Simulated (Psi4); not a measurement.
**Single-point calculation, with input and output: SiH$_{3}$Cl**

SiH$_{3}$Cl, SMILES [SiH3]Cl, computed with wB97M-V/pcseg-3, RKS (Psi4 1.11).

The geometry comes from this level: PBE0-D4/def2-TZVP.

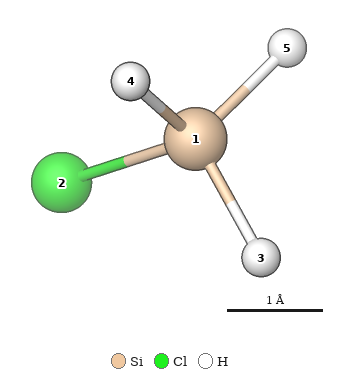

Figure 1. The structure (ball-and-stick view, seen at an oblique angle; atoms are numbered from 1 in the order of the input). Bond lengths as drawn: Cl–Si 2.05 Å and H–Si 1.48 Å.

## Input (clh3si.in)
```
memory 1.6 GB

molecule {
  0 1
  Si    -0.21164933     0.03514891    -0.05839254
  Cl     3.47388353    -0.97037436     0.62342065
  H     -1.79694057    -0.92275327     2.03920346
  H     -1.01043656    -1.10681259    -2.48480088
  H     -0.36055974     2.82589645    -0.19785433
  units bohr
  symmetry c1
}

set puream true
set scf_type df
set dft_radial_points 99
set dft_spherical_points 590

energy_value = energy('wb97m-v/pcseg-3')
```

Launched with:
```bash
psi4 -n 1 clh3si.in clh3si.out
```

## What the program printed
```
Psi4 1.11 release

   => Loading Basis Set <=

    Name: PCSEG-3
    Role: ORBITAL
    Keyword: BASIS

         ---------------------------------------------------------
                                   SCF
                              RKS Reference
                        1 Threads,   1525 MiB Core
         ---------------------------------------------------------

  ==> Geometry <==

    Molecular point group: c1
    Full point group: C1

    Geometry (in Bohr), charge = 0, multiplicity = 1:

       Center              X                  Y                   Z               Mass
    ------------   -----------------  -----------------  -----------------  -----------------
         SI          -1.914923055464     0.522451032791    -0.354260281564    27.976926534650
         CL           1.770609804536    -0.483072237209     0.327552908436    34.968852682000
         H           -3.500214295464    -0.435451147209     1.743335718436     1.007825032230
         H           -2.713710285464    -0.619510467209    -2.780668621564     1.007825032230
         H           -2.063833465464     3.313198572791    -0.493722071564     1.007825032230

  Running in c1 symmetry.

  Rotational constants: A =      2.82833  B =      0.22178  C =      0.22178 [cm^-1]
  Rotational constants: A =  84791.31667  B =   6648.76103  C =   6648.74168 [MHz]
  Nuclear repulsion =   86.337218276030725

  Charge       = 0
  Multiplicity = 1
  Electrons    = 34
  Nalpha       = 17
  Nbeta        = 17

  ==> Algorithm <==

  SCF Algorithm Type is DF.
  DIIS enabled.
  MOM disabled.
  Fractional occupation disabled.
  Guess Type is SAD.
  Energy threshold   = 1.00e-06
  Density threshold  = 1.00e-06
  Integral threshold = 1.00e-12

  ==> Primary Basis <==

  Basis Set: PCSEG-3
    Blend: PCSEG-3
    Number of shells: 69
    Number of basis functions: 227
    Number of Cartesian functions: 274
    Spherical Harmonics?: true
    Max angular momentum: 4

  ==> DFT Potential <==

   => LibXC <=

    Version 7.1.2

   => Composite Functional: WB97M-V <=

    wB97M-V Hyb-GGA Exchange-Correlation Functional

    Deriv               =              1
    GGA                 =           TRUE
    Meta                =           TRUE

    Exchange Hybrid     =           TRUE
    MP2 Hybrid          =          FALSE

   => Exchange-Correlation Functionals <=

    1.0000   wB97M-V exchange-correlation functional

   => Exact (HF) Exchange <=

    0.8500            HF,LR [omega = 0.3000]
    0.1500               HF

   => LibXC Density Thresholds  <==

    XC_HYB_MGGA_XC_WB97M_V:  1.00E-13

   => VV10 Non-Local Parameters <=

    VV10 B              =     6.0000E+00
    VV10 C              =     1.0000E-02

   => Molecular Quadrature <=

    Radial Scheme          =       TREUTLER
    Pruning Scheme         =           NONE
    Nuclear Scheme         =       TREUTLER

    Blocking Scheme        =         OCTREE
    BS radius alpha        =              1
    Pruning alpha          =              1
    Radial Points          =             99
    Spherical Points       =            590
    Total Points           =         281231
    Total Blocks           =           2087
    Max Points             =            256
    Max Functions          =            218
    Weights Tolerance      =       1.00E-15

   => Loading Basis Set <=

    Name: (PCSEG-3 AUX)
    Role: JKFIT
    Keyword: DF_BASIS_SCF

  ==> Integral Setup <==

  DFHelper Memory: AOs need 0.355 GiB; user supplied 0.355 GiB.
  SCF_SUBTYPE=INCORE selected. In-core MEM_DF algorithm will be used.
  Using in-core AOs.

  ==> MemDFJK: Density-Fitted J/K Matrices <==

    J tasked:                   Yes
    K tasked:                   Yes
    wK tasked:                  Yes
    Omega:                3.000E-01
    Memory [MiB]:               363
    Algorithm:                 Core
    Schwarz Cutoff:           1E-12
    Mask sparsity (%):       3.7610
    Fitting Condition:        1E-10

   => Auxiliary Basis Set <=

  Basis Set: (PCSEG-3 AUX)
    Blend: DEF2-UNIVERSAL-JKFIT
    Number of shells: 94
    Number of basis functions: 310
    Number of Cartesian functions: 370
    Spherical Harmonics?: true
    Max angular momentum: 4

  Cached 20.0% of DFT collocation blocks in 0.651 [GiB].

  Minimum eigenvalue in the overlap matrix is 3.0083734599E-04.
  Reciprocal condition number of the overlap matrix is 3.8734315066E-05.
    Using symmetric orthogonalization.

  ==> Pre-Iterations <==

  SCF Guess: Superposition of Atomic Densities via on-the-fly atomic UHF (no occupation information).

   -------------------------
    Irrep   Nso     Nmo
   -------------------------
     A        227     227
   -------------------------
    Total     227     227
   -------------------------

  ==> Iterations <==

                           Total Energy        Delta E     RMS |[F,P]|

   @DF-RKS iter SAD:  -751.14576675122225   -7.51146e+02   0.00000e+00
   @DF-RKS iter   1:  -751.49665813105548   -3.50891e-01   1.10258e-03 DIIS/ADIIS
   @DF-RKS iter   2:  -751.51566953780377   -1.90114e-02   5.00063e-04 DIIS/ADIIS
   @DF-RKS iter   3:  -751.51945907796267   -3.78954e-03   6.95459e-05 DIIS
   @DF-RKS iter   4:  -751.51966758063236   -2.08503e-04   2.54957e-05 DIIS
   @DF-RKS iter   5:  -751.51969628627251   -2.87056e-05   5.22066e-06 DIIS
   @DF-RKS iter   6:  -751.51969764034459   -1.35407e-06   1.98738e-06 DIIS
   @DF-RKS iter   7:  -751.51969776974670   -1.29402e-07   2.67145e-07 DIIS
  Energy and wave function converged.

  ==> Post-Iterations <==

   Electrons on quadrature grid:
      Ntotal   =   33.9999999837 ; deviation = -1.633e-08

    Orbital Energies [Eh]
    ---------------------

    Doubly Occupied:

       1A   -101.838822     2A    -66.408874     3A     -9.637692
       4A     -7.338586     5A     -7.334089     6A     -7.334089
       7A     -5.472150     8A     -3.786704     9A     -3.783793
      10A     -3.783793    11A     -0.952607    12A     -0.664596
      13A     -0.490052    14A     -0.486657    15A     -0.486650
      16A     -0.415655    17A     -0.415649

    Virtual:

      18A      0.040042    19A      0.045957    20A      0.070656
      21A      0.070661    22A      0.095249    23A      0.095253
      24A      0.144454    25A      0.161015    26A      0.172515
      27A      0.172516    28A      0.232088    29A      0.234216
      30A      0.234218    31A      0.275564    32A      0.275569
      33A      0.283691    34A      0.418108    35A      0.418115
      36A      0.419731    37A      0.450640    38A      0.450645
      39A      0.461497    40A      0.501468    41A      0.501478
      42A      0.547052    43A      0.562187    44A      0.562194
      45A      0.571911    46A      0.589065    47A      0.649490
      48A      0.649509    49A      0.681628    50A      0.681647
      51A      0.690981    52A      0.712957    53A      0.712974
      54A      0.769051    55A      0.858821    56A      0.950708
      57A      0.950728    58A      1.079132    59A      1.079146
      60A      1.144402    61A      1.155880    62A      1.155887
      63A      1.235180    64A      1.255767    65A      1.272100
      66A      1.272113    67A      1.301348    68A      1.301352
      69A      1.357245    70A      1.441871    71A      1.450313
      72A      1.450322    73A      1.493722    74A      1.493727
      75A      1.541953    76A      1.541961    77A      1.562834
      78A      1.629596    79A      1.629626    80A      1.636630
      81A      1.745230    82A      1.745254    83A      1.796446
      84A      1.821195    85A      1.822634    86A      1.902654
      87A      1.902667    88A      1.903993    89A      1.990750
      90A      1.990777    91A      2.077326    92A      2.096768
      93A      2.096830    94A      2.132682    95A      2.195027
      96A      2.195043    97A      2.202749    98A      2.202754
      99A      2.235613   100A      2.302329   101A      2.327560
     102A      2.327580   103A      2.486013   104A      2.524144
     105A      2.567610   106A      2.567651   107A      2.626965
     108A      2.679510   109A      2.729523   110A      2.729558
     111A      2.773129   112A      2.773146   113A      2.961023
     114A      3.198119   115A      3.198133   116A      3.279023
     117A      3.316660   118A      3.316678   119A      3.528634
     120A      3.540877   121A      3.540949   122A      3.734126
     123A      3.784453   124A      3.784470   125A      3.786326
     126A      3.807234   127A      3.807244   128A      3.863920
     129A      3.871394   130A      3.871395   131A      3.875779
     132A      3.911889   133A      3.980286   134A      3.980290
     135A      4.181710   136A      4.181723   137A      4.257369
     138A      4.355189   139A      4.355200   140A      4.488040
     141A      4.534332   142A      4.534346   143A      4.556688
     144A      4.626772   145A      4.626781   146A      4.727938
     147A      4.858827   148A      4.910757   149A      4.925852
     150A      4.925885   151A      5.010633   152A      5.010672
     153A      5.074931   154A      5.074943   155A      5.081450
     156A      5.262657   157A      5.262663   158A      5.352171
     159A      5.352278   160A      5.586289   161A      5.586366
     162A      5.588283   163A      5.865626   164A      5.870552
     165A      5.899865   166A      5.987638   167A      5.987667
     168A      6.336099   169A      6.336104   170A      6.666430
     171A      7.417389   172A      7.417410   173A      7.450818
     174A      7.539308   175A      7.539318   176A      7.582099
     177A      7.592554   178A      7.653823   179A      7.653837
     180A      7.686051   181A      7.811221   182A      7.811230
     183A      7.926943   184A      7.965482   185A      7.965522
     186A      9.067738   187A      9.073977   188A      9.074036
     189A      9.082164   190A      9.082206   191A      9.106046
     192A      9.202071   193A      9.228287   194A      9.228302
     195A      9.266265   196A      9.351028   197A      9.351061
     198A      9.521478   199A      9.760263   200A      9.760352
     201A      9.821985   202A      9.952426   203A      9.952508
     204A     10.101892   205A     10.153732   206A     10.153835
     207A     13.834299   208A     15.883102   209A     15.883109
     210A     16.345610   211A     16.528641   212A     16.528667
     213A     18.826005   214A     18.831197   215A     18.831221
     216A     18.897456   217A     18.897496   218A     18.928459
     219A     19.158416   220A     19.158435   221A     19.314682
     222A     21.349211   223A     21.349221   224A     21.423604
     225A     21.423606   226A     21.535255   227A     24.777626

    Final Occupation by Irrep:
              A
    DOCC [    17 ]
    NA   [    17 ]
    NB   [    17 ]

  @DF-RKS Final Energy:  -751.51969776974670

   => Energetics <=

    Nuclear Repulsion Energy =             86.3372182760307254
    One-Electron Energy =               -1210.4447533108861990
    Two-Electron Energy =                 410.8963312758026518
    DFT Exchange-Correlation Energy =     -38.4497771050046424
    Empirical Dispersion Energy =           0.0000000000000000
    VV10 Nonlocal Energy =                  0.1412830943108637
    Total Energy =                       -751.5196977697466991

Computation Completed

Properties will be evaluated at   0.000000,   0.000000,   0.000000 [a0]

Properties computed using the SCF density matrix

 Multipole Moments:

 ------------------------------------------------------------------------------------
     Multipole            Electronic (a.u.)      Nuclear  (a.u.)        Total (a.u.)
 ------------------------------------------------------------------------------------

 L = 1.  Multiply by 2.5417464519 to convert [e a0] to [Debye]
 Dipole X            :          4.5059725           -4.9863141           -0.4803417
 Dipole Y            :         -1.2292244            1.3603234            0.1310990
 Dipole Z            :          0.8333674           -0.9222995           -0.0889321
 Magnitude           :                                                    0.5057905

 ------------------------------------------------------------------------------------

	total time  =        148 seconds =       2.47 minutes

    Psi4 run time: 0:02:27.67
```

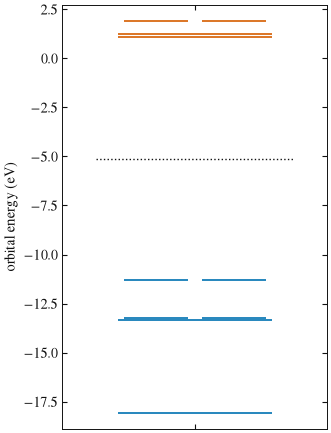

Figure 2. Orbital energies near the frontier; the dotted line parts filled from empty levels, and levels within 0.02 eV of each other stand side by side. Highest filled −11.31 eV, lowest empty 1.09 eV, 12.40 eV apart.

## Results in brief

```csv
quantity,value
outcome,converged
total energy,−751.519698 hartree
basis functions,227
HOMO,−11.31 eV
LUMO,1.09 eV
dipole moment,1.29 D
hardware,"1 thread of Intel Xeon @ 2.50GHz (Skylake/Cascade Lake), 176 GiB of memory available, shared host"
wall time,2.5 min
peak memory,1.3 GiB
```
